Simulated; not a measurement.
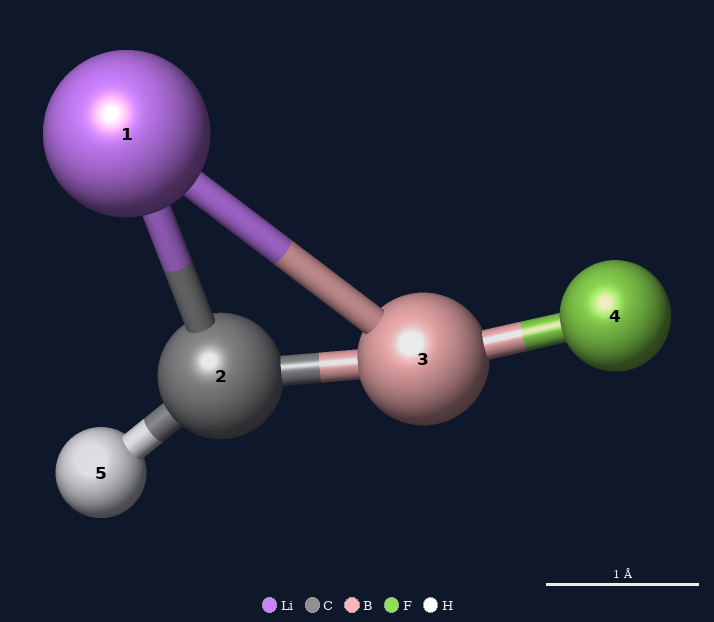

The computed structure is the end point of a PBE0-D4/def2-TZVP optimisation. No frequency run is at hand to confirm it as a minimum.

List the bonds and their lengths.

| bond | length (Å) |
| --- | --- |
| Li1–C2 | 1.917 |
| Li1–B3 | 2.577 |
| C2–B3 | 1.343 |
| C2–H5 | 1.076 |
| B3–F4 | 1.310 |

Timing: the PBE0-D4/def2-TZVP run behind this (5 atoms in its input) took 15 s (wall time) on 2 threads of Arm Neoverse V1. The host was shared with other jobs. The program was a development build.
